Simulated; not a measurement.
# Single-point calculation of GdNi$_{2}$ (part 1 of 2)

The run: single-point calculation of GdNi$_{2}$ (Fd-3m, 6 atoms in the cell). Method and program: DFT PBEsol, scalar-relativistic, plane waves, PAW, spin-polarised.

The structure was built on a prototype by a generator; it need not be a known phase. It belongs to a series of runs on one base structure; here: Yb -> Gd on all its sites, cell and atoms relaxed. Figures and captions count atoms from 1; the log counts them from 0 in places.

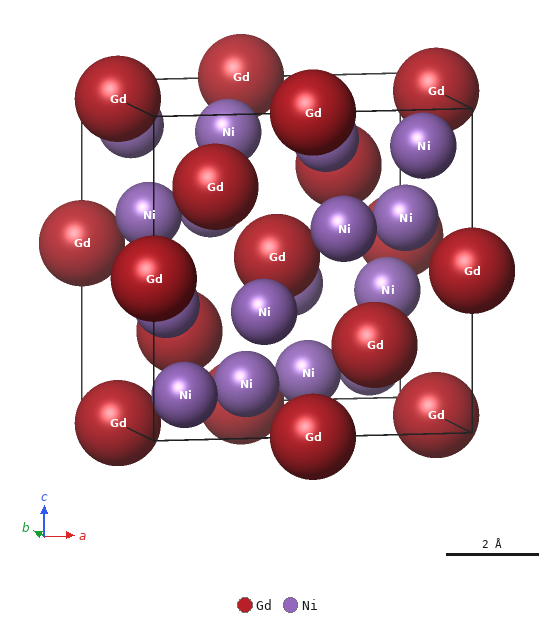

Figure 1. The structure (spheres-only view of the cell 4 times as large as that of the calculation, set on its symmetry axes, seen slightly off an axis). An atom can appear more than once, as a periodic image.

Key numbers

```json
{"quantity": "outcome", "value": "converged"}
{"quantity": "space group (tolerance 0.01 Å)", "value": "Fd-3m (227)"}
{"quantity": "electrons treated", "value": "108"}
{"quantity": "free energy", "value": "−41678.4411 eV"}
{"quantity": "Fermi energy", "value": "18.094 eV"}
{"quantity": "gap on the k-point mesh", "value": "none (metallic)"}
{"quantity": "net moment of the cell", "value": "14.33 μB"}
{"quantity": "integrated absolute moment", "value": "14.34 μB"}
{"quantity": "pressure", "value": "−0.78 GPa"}
{"quantity": "largest force (length of the vector)", "value": "under 0.001 eV/Å"}
{"quantity": "hardware", "value": "8 threads of Arm Neoverse V2, 24 GiB of memory available, shared host"}
{"quantity": "wall time", "value": "2.5 s (CPU time 16 s)"}
{"quantity": "peak memory", "value": "0.56 GiB"}
```

The electronic state found may not be the lowest one.

Input file
```yaml
crystal:
  lattice:
    - [0.0, 3.5489765492, 3.5489765492]
    - [3.5489765492, 0.0, 3.5489765492]
    - [3.5489765492, 3.5489765492, 0.0]
  atoms:
    - { symbol: Gd, position: [0.75, 0.75, 0.75], spin: 7.0 }
    - { symbol: Gd, position: [0.5, 0.5, 0.5], spin: 7.0 }
    - { symbol: Ni, position: [0.125, 0.125, 0.125] }
    - { symbol: Ni, position: [0.625, 0.125, 0.125] }
    - { symbol: Ni, position: [0.125, 0.625, 0.125] }
    - { symbol: Ni, position: [0.125, 0.125, 0.625] }
basis:
  ecutwfc: 420
kpoints:
  mp_grid: { grid: [4, 4, 4] }
hamiltonian:
  xc: pbesol
scf:
  occupations: { method: gaussian, width: 0.1 }
  lower_state_search: "off"
output:
  forces: true
  stress: true
  eigenvalues: true
  populations: true
  hubbard: { sites: [{ species: Gd, l: f }] }
magnetization:
  spin_polarized: true
```

Launch command:
```bash
dft run input.yaml --threads 8 --pin off --max-ram 14336MiB --backend cpu --events-out ev --progress --plain --runs-dir out
```

Log
```
Gd: projections on atomic orbitals take those of the free atom [Kr 4d10] 4f7 5s2 5p6 5d1 6s2, of charge +0.00 (hamiltonian.pseudopotentials.projection_atoms); the dataset's partial waves leave at most 2.5e-4 of an orbital's norm unspanned inside its sphere
Engine: dft, aarch64-unknown-linux-gnu
Pseudopotentials: kind: paw
Pseudopotential: Gd, paw, valence charge 18, recommended cutoff 420 eV (normal), Gd.paw
Pseudopotential: Ni, paw, valence charge 18, recommended cutoff 420 eV (normal), Ni.paw
Functional definition: PBEsol
  exchange = pbesol_x
  correlation = pbesol_c
Crystal: 6 atoms, lattice volume = 89.400 Å³
Basis set: ecut = 420 eV, 1807 PW (Γ), exchange–correlation on 72×72×72 points (8 copies of the dense FFT grid, shifted against one another)
Bands: 74, of which v1, the nominal top of the filled ones, is band 54 counted from 1 (53 counted from 0)
Symmetry: 48 space group operations
Space group: Fd-3m (ITA 227), of the structure as read, at distance tolerance 4.5e-5 Å
Magnetic group: BNS 227.128 (UNI 1630), of the structure as read, at distance tolerance 4.5e-5 Å
k-points: 8 of 64
Non-local potential: Gd, projectors of the file, l = 0: 3, l = 1: 2, l = 2: 2, l = 3: 3
Non-local potential: Ni, projectors of the file, l = 0: 3, l = 1: 2, l = 2: 3, l = 3: 1
PAW form: soft (Blöchl's): semilocal exchange-correlation on the pseudo side does not see the compensation charge
PAW frozen core: Gd, regenerated for the run's functional, and the local potential with it (the file was generated under x = pbe(κ = 0.804, μ = 0.2195149727645171), c = pbe(β = 0.06672455060314922))
PAW frozen core: Ni, regenerated for the run's functional, and the local potential with it (the file was generated under x = pbe(κ = 0.804, μ = 0.2195149727645171), c = pbe(β = 0.06672455060314922))
PAW one-centre angular grid: Gd, 590 points (default); XC on 64 Gauss nodes
PAW one-centre angular grid: Ni, 590 points (default); XC on 64 Gauss nodes
Initial density: superposition of atomic densities (chi_scale 0.1, normalization cell, long waves kept (reshape's long-wave potential 0.00 eV rms))
Starting moments: Σ|m| = 14 μB on 2 of 6 sites
Initial wavefunctions: pseudopotential atomic-orbital guess
Functional: x = pbesol(κ = 0.804, μ = 0.12345679012345678), c = pbesol(β = 0.046)
SCF iter   1: F=—  HF=-41674.627860 eV  |F-HF|=—  |Δ(HF+E_count)|=         —  Δρ=2.39e-1 (↑2.19e-1 ↓2.39e-1)  dr2=2.02e1  dr2_m=3.64e1  M=14.470 μB ∫|m|=15.131 μB  β_m=1.00  ethr=3.10e-3  ⟨swp⟩=5.4  Hψ=3764  notcnv=0  defer=15
preconditioner: auto → Kerker (q_TF=auto, 2.816 Å⁻¹)  [metal: Δε(μ)=0.042 eV  Ē_g=8.117 eV  σ=0.100 eV  W_gap=0.23  n_scr=26 (ndim 8)  ℏωp=33.3 eV  f_vac=0.000  D(μ)=4.97/eV (n_scr^D=58)]
spin=Collinear: Kerker preconditioning applied to the charge; magnetization (m = ρ↑ − ρ↓) channel mixes plain (no charge-response kernel on spin).
SCF iter   2: F=—  HF=-41667.969831 eV  |F-HF|=—  |Δ(HF+E_count)|=    6.66e0  Δρ=8.01e-2 (↑7.35e-2 ↓8.01e-2)  dr2=1.49e1  dr2_m=6.10e-1  M=14.386 μB ∫|m|=14.702 μB  β_m=1.00  ethr=3.10e-3  ⟨swp⟩=2.9  Hψ=2482  notcnv=0  defer=118
SCF iter   3: F=—  HF=-41671.772173 eV  |F-HF|=—  |Δ(HF+E_count)|=    3.80e0  Δρ=1.68e-2 (↑1.68e-2 ↓1.26e-2)  dr2=8.45e-1  dr2_m=7.17e-3  M=14.312 μB ∫|m|=14.460 μB  β_m=0.30  ethr=3.10e-3  ⟨swp⟩=2.5  Hψ=2118  notcnv=0  defer=128
SCF iter   4: F=—  HF=-41675.345135 eV  |F-HF|=—  |Δ(HF+E_count)|=    3.57e0  Δρ=8.31e-3 (↑8.31e-3 ↓5.36e-3)  dr2=2.51e-1  dr2_m=5.78e-3  M=14.311 μB ∫|m|=14.428 μB  β_m=0.30  ethr=7.82e-4  ⟨swp⟩=2.4  Hψ=2096  notcnv=0  defer=126
SCF iter   5: F=—  HF=-41676.973951 eV  |F-HF|=—  |Δ(HF+E_count)|=    1.63e0  Δρ=9.49e-3 (↑9.49e-3 ↓5.23e-3)  dr2=1.55e-1  dr2_m=1.27e-2  M=14.337 μB ∫|m|=14.417 μB  β_m=1.00  ethr=2.33e-4  ⟨swp⟩=2.6  Hψ=2227  notcnv=0  defer=126
SCF iter   6: F=—  HF=-41677.678031 eV  |F-HF|=—  |Δ(HF+E_count)|=   7.04e-1  Δρ=5.22e-3 (↑3.18e-3 ↓5.22e-3)  dr2=3.60e-2  dr2_m=1.81e-3  M=14.271 μB ∫|m|=14.314 μB  β_m=0.30  ethr=1.43e-4  ⟨swp⟩=2.2  Hψ=1663  notcnv=0  defer=126
SCF iter   7: F=—  HF=-41678.072520 eV  |F-HF|=—  |Δ(HF+E_count)|=   3.94e-1  Δρ=1.73e-3 (↑1.45e-3 ↓1.73e-3)  dr2=2.09e-3  dr2_m=1.24e-3  M=14.298 μB ∫|m|=14.335 μB  β_m=1.00  ethr=3.33e-5  ⟨swp⟩=2.1  Hψ=2120  notcnv=0  defer=122
SCF iter   8: F=—  HF=-41678.267316 eV  |F-HF|=—  |Δ(HF+E_count)|=   1.95e-1  Δρ=5.39e-3 (↑4.40e-3 ↓5.39e-3)  dr2=8.30e-2  dr2_m=4.73e-4  M=14.271 μB ∫|m|=14.292 μB  β_m=0.30  ethr=1.94e-6  ⟨swp⟩=2.2  Hψ=2008  notcnv=0  defer=122
SCF iter   9: F=—  HF=-41678.353522 eV  |F-HF|=—  |Δ(HF+E_count)|=   8.62e-2  Δρ=1.42e-3 (↑1.42e-3 ↓1.21e-3)  dr2=1.60e-3  dr2_m=9.39e-4  M=14.299 μB ∫|m|=14.314 μB  β_m=1.00  ethr=1.94e-6  ⟨swp⟩=2.1  Hψ=1693  notcnv=0  defer=122
SCF iter  10: F=—  HF=-41678.394479 eV  |F-HF|=—  |Δ(HF+E_count)|=   4.10e-2  Δρ=1.29e-3 (↑1.25e-3 ↓1.29e-3)  dr2=4.58e-3  dr2_m=1.47e-4  M=14.311 μB ∫|m|=14.323 μB  β_m=1.00  ethr=1.48e-6  ⟨swp⟩=2.0  Hψ=1790  notcnv=0  defer=122
SCF iter  11: F=—  HF=-41678.416305 eV  |F-HF|=—  |Δ(HF+E_count)|=   2.18e-2  Δρ=1.10e-3 (↑1.10e-3 ↓9.84e-4)  dr2=3.52e-3  dr2_m=7.68e-6  M=14.316 μB ∫|m|=14.327 μB  β_m=1.00  ethr=1.48e-6  ⟨swp⟩=2.0  Hψ=1281  notcnv=0  defer=122
SCF iter  12: F=—  HF=-41678.428564 eV  |F-HF|=—  |Δ(HF+E_count)|=   1.23e-2  Δρ=3.10e-4 (↑3.10e-4 ↓1.18e-4)  dr2=1.48e-4  dr2_m=1.28e-5  M=14.318 μB ∫|m|=14.328 μB  β_m=0.30  ethr=1.48e-6  ⟨swp⟩=2.1  Hψ=1633  notcnv=0  defer=122
Mixer restart at iter 12: flushing history
spin-set hold released at iteration 12 (site moments contracting): the magnetisation degrees of freedom join the quasi-Newton model from the next iteration; the mixer history was flushed
SCF iter  13: F=—  HF=-41678.434782 eV  |F-HF|=—  |Δ(HF+E_count)|=   6.22e-3  Δρ=2.32e-4 (↑2.01e-4 ↓2.32e-4)  dr2=5.74e-5  dr2_m=2.04e-5  M=14.320 μB ∫|m|=14.328 μB  β_m=0.65  ethr=1.37e-7  ⟨swp⟩=2.0  Hψ=1569  notcnv=0  defer=124
SCF iter  14: F=—  HF=-41678.441678 eV  |F-HF|=—  |Δ(HF+E_count)|=   6.90e-3  Δρ=1.62e-3 (↑1.62e-3 ↓1.57e-3)  dr2=7.64e-3  dr2_m=3.11e-5  M=14.331 μB ∫|m|=14.338 μB  β_m=0.44  ethr=5.31e-8  ⟨swp⟩=2.9  Hψ=2524  notcnv=0  defer=124
SCF iter  15: F=—  HF=-41678.441105 eV  |F-HF|=—  |Δ(HF+E_count)|=   5.73e-4  Δρ=2.42e-4 (↑1.51e-4 ↓2.42e-4)  dr2=4.83e-5  dr2_m=2.17e-5  M=14.328 μB ∫|m|=14.334 μB  β_m=0.71  ethr=5.31e-8  ⟨swp⟩=2.2  Hψ=2066  notcnv=0  defer=124
SCF iter  16: F=—  HF=-41678.441095 eV  |F-HF|=—  |Δ(HF+E_count)|=   9.99e-6  Δρ=1.59e-4 (↑1.59e-4 ↓6.51e-5)  dr2=1.15e-5  dr2_m=9.56e-6  M=14.328 μB ∫|m|=14.334 μB  β_m=0.85  ethr=4.47e-8  ⟨swp⟩=2.1  Hψ=1629  notcnv=0  defer=124
SCF iter  17: F=—  HF=-41678.441101 eV  |F-HF|=—  |Δ(HF+E_count)|=   5.98e-6  Δρ=1.41e-4 (↑6.38e-5 ↓1.41e-4)  dr2=2.13e-5  dr2_m=2.14e-6  M=14.330 μB ∫|m|=14.335 μB  β_m=0.73  ethr=1.06e-8  ⟨swp⟩=2.4  Hψ=1798  notcnv=0  defer=124
SCF iter  18: F=—  HF=-41678.441095 eV  |F-HF|=—  |Δ(HF+E_count)|=   6.60e-6  Δρ=7.49e-5 (↑3.57e-5 ↓7.49e-5)  dr2=4.25e-6  dr2_m=1.81e-6  M=14.329 μB ∫|m|=14.334 μB  β_m=0.86  ethr=1.06e-8  ⟨swp⟩=2.1  Hψ=1687  notcnv=0  defer=124
SCF iter  19: F=—  HF=-41678.441095 eV  |F-HF|=—  |Δ(HF+E_count)|=   9.21e-8  Δρ=2.60e-5 (↑2.60e-5 ↓1.31e-5)  dr2=8.93e-7  dr2_m=7.76e-8  M=14.330 μB ∫|m|=14.334 μB  β_m=0.93  ethr=3.93e-9  ⟨swp⟩=2.1  Hψ=1747  notcnv=0  defer=124
SCF iter  20: F=-41678.441095 eV  HF=-41678.441095 eV  |F-HF|=1.53e-8  |Δ(HF+E_count)|=   1.22e-7  Δρ=4.39e-6 (↑3.38e-6 ↓4.39e-6)  dr2=2.34e-8  dr2_m=5.24e-9  M=14.330 μB ∫|m|=14.334 μB  ethr=9.26e-11  ⟨swp⟩=10.6  Hψ=5564  notcnv=0
SCF 1 converged in 20 iterations: F = -41678.441095 eV  dr2 = 2.34e-8
  greatest PAW one-centre occupation: 1.001 electrons in one spin orbital (limit 2), on the Ni atom at site 2 (counted from 0), in its partial waves of l = 1
```

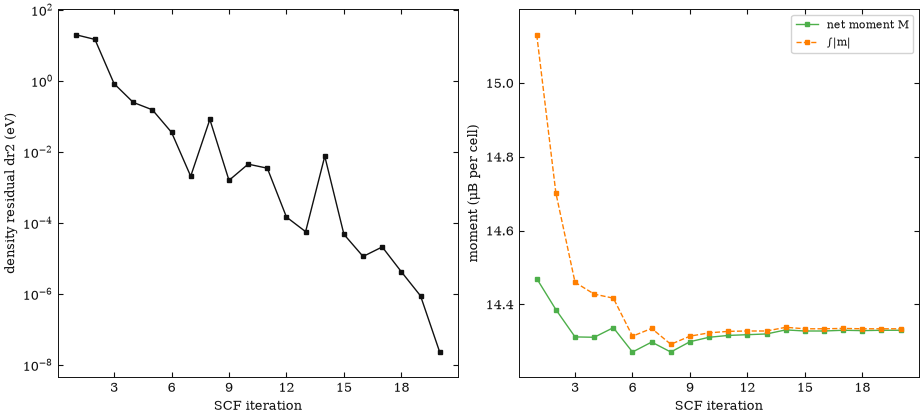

Figure 2. Convergence of the self-consistent field: density residual dr2 and magnetic moment against the SCF iteration. The residual falls unevenly and jumps up by a factor of two or more 3 times on the way down. The net moment goes from 14.5 to 14.3 μB per cell.
